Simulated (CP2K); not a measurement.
**GaF (SMILES [F][Ga]): a chain of runs**

Aim: the excited states (revPBE/cc-pVDZ), then the excited states, then the excited states of GaF. The setting varied is the overall precision threshold. 

The results are computed with CP2K 2026.2.

3 further runs of the same task are left out: 3 set aside as unsound or not needed.

### 1 The structure to begin with

GaF: 2 atoms, total charge 0, spin state singlet. SMILES: `[F][Ga]`. The coordinates come from a PBE0-D4/def2-TZVP relaxation.

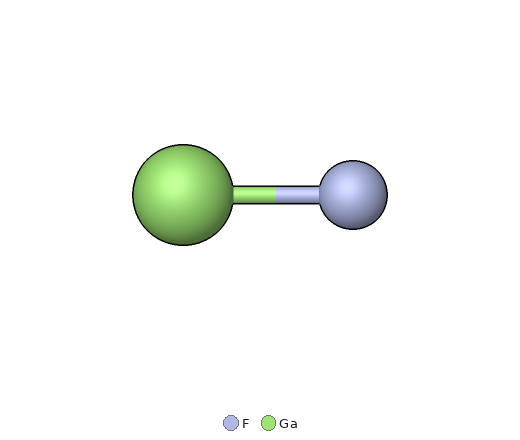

Viewed from a chosen angle; fluorine light blue, gallium green.

### 2 The excited states at revPBE/cc-pVDZ (dipole form LENGTH) (run 4)

gas.inp reads:

```
&GLOBAL
    PROJECT_NAME gas
    RUN_TYPE ENERGY
    PRINT_LEVEL MEDIUM
&END GLOBAL
&FORCE_EVAL
    METHOD QS
    &DFT
        BASIS_SET_FILE_NAME ./cc_pvdz.basis
        POTENTIAL_FILE_NAME POTENTIAL
        &QS
            METHOD GAPW
            EPS_DEFAULT 1.0E-10
        &END QS
        &MGRID
            CUTOFF 280
            REL_CUTOFF 50
            NGRIDS 4
        &END MGRID
        # cluster boundary conditions
        &POISSON
            PERIODIC NONE
            POISSON_SOLVER WAVELET
        &END POISSON
        # SCF settings
        &SCF
            SCF_GUESS ATOMIC
            EPS_SCF 1.0E-06
            MAX_SCF 50
            &OT
                MINIMIZER DIIS
                PRECONDITIONER FULL_ALL
            &END OT
            &OUTER_SCF
                EPS_SCF 1.0E-06
                MAX_SCF 10
            &END OUTER_SCF
        &END SCF
        # exchange and correlation
        &XC
            &XC_FUNCTIONAL
                &GGA_X_PBE_R
                &END GGA_X_PBE_R
                &GGA_C_PBE
                &END GGA_C_PBE
            &END XC_FUNCTIONAL
        &END XC
        # extra output
        &PRINT
            &MOMENTS
                PERIODIC F
                REFERENCE COM
                MAX_MOMENT 1
            &END MOMENTS
            &MO_CUBES
                NLUMO 3
                NHOMO -1
                WRITE_CUBE F
            &END MO_CUBES
            &HIRSHFELD OFF
            &END HIRSHFELD
        &END PRINT
    &END DFT
    # atoms, cell and kinds
    &SUBSYS
        &CELL
            ABC 8.8 8.8 8.8
            PERIODIC NONE
        &END CELL
        &COORD
            UNIT bohr
            F      0.0000000     0.0000000     0.0119053
            Ga     0.0000000     0.0000000     3.3879955
        &END COORD
        &TOPOLOGY
            &CENTER_COORDINATES
            &END CENTER_COORDINATES
        &END TOPOLOGY
        &KIND F
            BASIS_SET cc-pVDZ
            POTENTIAL ALL
        &END KIND
        &KIND Ga
            BASIS_SET cc-pVDZ
            POTENTIAL ALL
        &END KIND
    &END SUBSYS
    &PROPERTIES
        &TDDFPT
            NSTATES 4
            MAX_ITER 50
            CONVERGENCE [eV] 1.0E-04
            &DIPOLE_MOMENTS
                DIPOLE_FORM LENGTH
            &END DIPOLE_MOMENTS
        &END TDDFPT
    &END PROPERTIES
&END FORCE_EVAL
```

On the command line:

```bash
$ OMP_NUM_THREADS=2 cp2k.psmp -i gas.inp -o gas.out
```

Output:

```text
CP2K| version string:                                       CP2K version 2026.2
 CP2K| Input file name                                                   gas.inp

 GLOBAL| Basis set file name                                     ./cc_pvdz.basis
 GLOBAL| Potential file name                                           POTENTIAL
 GLOBAL| Coordinate file name                                      __STD_INPUT__
 GLOBAL| Method name                                                        CP2K
 GLOBAL| Project name                                                        gas
 GLOBAL| Run type                                                         ENERGY
 GLOBAL| FFT library                                                       FFTW3
 GLOBAL| Diagonalization library                                       ScaLAPACK
 GLOBAL| Global print level                                               MEDIUM
 GLOBAL| Total number of message passing processes                             1
 GLOBAL| Number of threads for this process                                    2
 GLOBAL| CPU model name                                                  UNKNOWN

 CELL| Volume [angstrom^3]:                                           681.472000
 CELL| Vector a [angstrom]:       8.800     0.000     0.000   |a| =     8.800000
 CELL| Vector b [angstrom]:       0.000     8.800     0.000   |b| =     8.800000
 CELL| Vector c [angstrom]:       0.000     0.000     8.800   |c| =     8.800000
 CELL| Angle (b,c), alpha [degree]:                                    90.000000
 CELL| Angle (a,c), beta  [degree]:                                    90.000000
 CELL| Angle (a,b), gamma [degree]:                                    90.000000
 CELL| Numerically orthorhombic:                                             YES
 CELL| Periodicity                                                          NONE

 GENERATE|  Preliminary Number of Bonds generated:                             0
 GENERATE|  Achieved consistency in connectivity generation.

 DFT| Spin restricted Kohn-Sham (RKS) calculation                            RKS
 DFT| Multiplicity                                                             1
 DFT| Number of spin states                                                    1
 DFT| Charge                                                                   0
 DFT| Self-interaction correction (SIC)                                       NO
 DFT| Cutoffs: density                                              1.000000E-10
 DFT|          gradient                                             1.000000E-10
 DFT|          tau                                                  1.000000E-10
 DFT|          cutoff_smoothing_range                               0.000000E+00
 DFT| XC density smoothing                                                  NONE
 DFT| XC derivatives                                                          PW

 FUNCTIONAL| GGA_X_PBE_R:
 FUNCTIONAL| {scale=1.000, spin-unpolarized}
 FUNCTIONAL| GGA_C_PBE:
 FUNCTIONAL| {scale=1.000, spin-unpolarized}

 QS| Method:                                                                GAPW
 QS| Density plane wave grid type                        NON-SPHERICAL FULLSPACE
 QS| Number of grid levels:                                                    4
 QS| Density cutoff [a.u.]:                                                140.0
 QS| Multi grid cutoff [a.u.]: 1) grid level                               140.0
 QS|                           2) grid level                                46.7
 QS|                           3) grid level                                15.6
 QS|                           4) grid level                                 5.2
 QS| Grid level progression factor:                                          3.0
 QS| Relative density cutoff [a.u.]:                                        25.0
 QS| Interaction thresholds: eps_pgf_orb:                                1.0E-05
 QS|                         eps_filter_matrix:                          0.0E+00
 QS|                         eps_core_charge:                            1.0E-12
 QS|                         eps_rho_gspace:                             1.0E-10
 QS|                         eps_rho_rspace:                             1.0E-10
 QS|                         eps_gvg_rspace:                             1.0E-05
 QS|                         eps_ppl:                                    1.0E-02
 QS|                         eps_ppnl:                                   1.0E-07
 QS| GAPW|      One center basis from orbital basis primitives
 QS| GAPW|                   eps_fit:                                    1.0E-04
 QS| GAPW|                   eps_iso:                                    1.0E-12
 QS| GAPW|                   eps_svd:                                    1.0E-08
 QS| GAPW|                   eps_cpc:                                    1.0E-10
 QS| GAPW|   atom-r-grid: quadrature:                                     GC_LOG
 QS| GAPW|      atom-s-grid:  max l :                                          4
 QS| GAPW|      max_l_rho0 :                                                   2

 ATOMIC KIND INFORMATION

  1. Atomic kind: F                                     Number of atoms:       1

     Orbital Basis Set                                                   cc-pVDZ

       Number of orbital shell sets:                                           3
[... 148 lines left out ...]
  Step     Update method      Time    Convergence         Total energy    Change
[... 18 lines left out ...]
  Core Hamiltonian energy:                                  -1491.65295620315032
  Hartree energy:                                              72.60548366095428
  Exchange-correlation energy:                                -16.46842384001007
[... 4 lines left out ...]
  Total energy:                                             -2024.54931446508135
[... 1 line left out ...]
  outer SCF iter =    1 RMS gradient =   0.21E-04 energy =      -2024.5493144651
[... 12 lines left out ...]
  Step     Update method      Time    Convergence         Total energy    Change
[... 8 lines left out ...]
  *** SCF run converged in     6 steps ***
[... 10 lines left out ...]
  Core Hamiltonian energy:                                  -1491.65320127848395
  Hartree energy:                                              72.60637945835398
  Exchange-correlation energy:                                -16.46827619797501
[... 4 lines left out ...]
  Total energy:                                             -2024.54931672645671
[... 1 line left out ...]
  outer SCF iter =    2 RMS gradient =   0.12E-06 energy =      -2024.5493167265
  outer SCF loop converged in   2 iterations or   56 steps
[... 15 lines left out ...]
  Dipoles are based on the traditional operator.
  Dipole moment [Debye]
[... 14 lines left out ...]
 OT| Eigensolver reached convergence in 245 iterations
[... 21 lines left out ...]
 TDDFPT| Davidson iteration convergence                                0.367E-05
[... 22 lines left out ...]
          Step            Time         Convergence           Conv. states
[... 2 lines left out ...]
    State    Exc. energy (eV)      Convergence (eV)
[... 7 lines left out ...]
    State    Exc. energy (eV)      Convergence (eV)
[... 5 lines left out ...]
             2             1.3          6.6790E-02                      0

    State    Exc. energy (eV)      Convergence (eV)
        1       5.5682652            -2.5979E-03
        2       5.5682652            -2.5979E-03
        3       6.2621008            -9.6970E-04
        4       6.3730121            -8.9651E-04

             3             1.3          9.5473E-05                      0

    State    Exc. energy (eV)      Convergence (eV)
        1       5.5682543            -1.0907E-05
        2       5.5682543            -1.0907E-05
        3       6.2621007            -6.5404E-08
        4       6.3730118            -3.0496E-07

             4             1.3          4.0084E-07                      4

 -------------------------------------------------------------------------------
 -  TDDFPT run converged in 4 iteration(s)
 -------------------------------------------------------------------------------

 R-TDDFPT states of multiplicity 1
 Transition dipoles calculated using length formulation

         State    Excitation        Transition dipole (a.u.)        Oscillator
         number   energy (eV)       x           y           z     strength (a.u.)
         ------------------------------------------------------------------------
 TDDFPT|      1       5.56825   1.3026E+00  2.4007E-01  1.4884E-06   2.39335E-01
 TDDFPT|      2       5.56825   2.4007E-01 -1.3026E+00  1.8658E-07   2.39335E-01
 TDDFPT|      3       6.26210   1.4448E-07 -1.2325E-08 -1.9947E-05   6.10489E-11
 TDDFPT|      4       6.37301   5.8193E-06 -5.6559E-06 -2.6065E-05   1.16361E-10

 TDDFPT : CheckSum E =   0.43767212E+00

 TDDFPT : CheckSum F =   0.33847128E+00

 -------------------------------------------------------------------------------
 -                            Excitation analysis                              -
 -------------------------------------------------------------------------------
        State             Occupied              Virtual             Excitation
        number             orbital              orbital             amplitude
 -------------------------------------------------------------------------------
             1   5.56825 eV
                                20                   21               0.823056
                                20                   22              -0.506378
                                17                   21              -0.194349
                                17                   22               0.119572
                                20                   26              -0.058453
                                20                   25               0.052586
             2   5.56825 eV
                                20                   22               0.823056
                                20                   21               0.506378
                                17                   22              -0.194349
                                17                   21              -0.119572
                                20                   25              -0.058453
                                20                   26              -0.052586
             3   6.26210 eV
                                18                   21              -0.587927
                                19                   22              -0.587884
                                19                   21               0.392936
                                18                   22              -0.392856
             4   6.37301 eV
                                19                   22              -0.593026
                                18                   21               0.593013
                                18                   22               0.385100
                                19                   21               0.385065
 -------------------------------------------------------------------------------

 -------------------------------------------------------------------------------
 -                            Natural Orbital analysis                         -
 -------------------------------------------------------------------------------
   STATE NR.      1             5.56825 eV
     Particle-Hole state: 1   Spin:1     Eigenvalue: 0.99182   Sum Eigv: 0.99182
   STATE NR.      2             5.56825 eV
     Particle-Hole state: 1   Spin:1     Eigenvalue: 0.99182   Sum Eigv: 0.99182
   STATE NR.      3             6.26210 eV
     Particle-Hole state: 1   Spin:1     Eigenvalue: 0.50006   Sum Eigv: 0.50006
     Particle-Hole state: 2   Spin:1     Eigenvalue: 0.49994   Sum Eigv: 1.00000
   STATE NR.      4             6.37301 eV
     Particle-Hole state: 1   Spin:1     Eigenvalue: 0.50001   Sum Eigv: 0.50001
     Particle-Hole state: 2   Spin:1     Eigenvalue: 0.49996   Sum Eigv: 0.99997
 -------------------------------------------------------------------------------

 ENERGY| Total FORCE_EVAL ( QS ) energy [hartree]          -2024.549316726456709

 MEMORY| Estimated peak process memory [MiB]                                 555

 -------------------------------------------------------------------------------
 ----                             MULTIGRID INFO                            ----
 -------------------------------------------------------------------------------
 count for grid        1:          99621          cutoff [a.u.]          140.00
 count for grid        2:           3674          cutoff [a.u.]           46.67
 count for grid        3:           2143          cutoff [a.u.]           15.56
 count for grid        4:            392          cutoff [a.u.]            5.19
 total gridlevel count  :         105830

 -------------------------------------------------------------------------------
 -                                                                             -
 -                                T I M I N G                                  -
 -                                                                             -
 -------------------------------------------------------------------------------
 SUBROUTINE                       CALLS  ASD         SELF TIME        TOTAL TIME
                                MAXIMUM       AVERAGE  MAXIMUM  AVERAGE  MAXIMUM
 CP2K                                 1  1.0    0.035    0.035   30.551   30.551
 qs_energies                          1  2.0    0.000    0.000   30.313   30.313
 scf_env_do_scf                       1  3.0    0.000    0.000   23.775   23.775
 scf_env_do_scf_inner_loop           56  4.0    0.004    0.004   22.760   22.760
 qs_ks_update_qs_env                 58  5.0    0.000    0.000   21.279   21.279
 rebuild_ks_matrix                   56  6.0    0.000    0.000   21.277   21.277
 qs_ks_build_kohn_sham_matrix        56  7.0    0.008    0.008   21.277   21.277
 fft_wrap_pw1pw2                   1455 10.4    0.027    0.027   12.545   12.545
 fft_wrap_pw1pw2_140               1017 11.7    0.140    0.140   12.202   12.202
 qs_vxc_create                       56  8.0    0.001    0.001   10.503   10.503
 xc_vxc_pw_create                    56  9.0    0.170    0.170   10.502   10.502
 fft3d_s                           1456 12.4    8.151    8.151    8.157    8.157
 pw_poisson_solve                    72  8.4    0.327    0.327    7.618    7.618
 xc_rho_set_and_dset_create          57 10.0    0.109    0.109    7.238    7.238
 xc_pw_derive                       435 11.0    0.004    0.004    5.686    5.686
 -------------------------------------------------------------------------------

 -------------------------------------------------------------------------------
```

Run time: 31 s. Hardware: 2 threads of Arm Neoverse V1, shared host; peak memory 0.54 GiB.

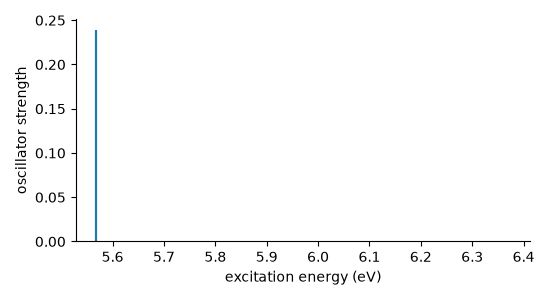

Vertical excitations as sticks.

The roots found:

```tsv
excited state	energy (eV)	strength
1	5.568	0.2393
2	5.568	0.2393
3	6.262	0.0000
4	6.373	0.0000
```

[end of part 1 of 3]
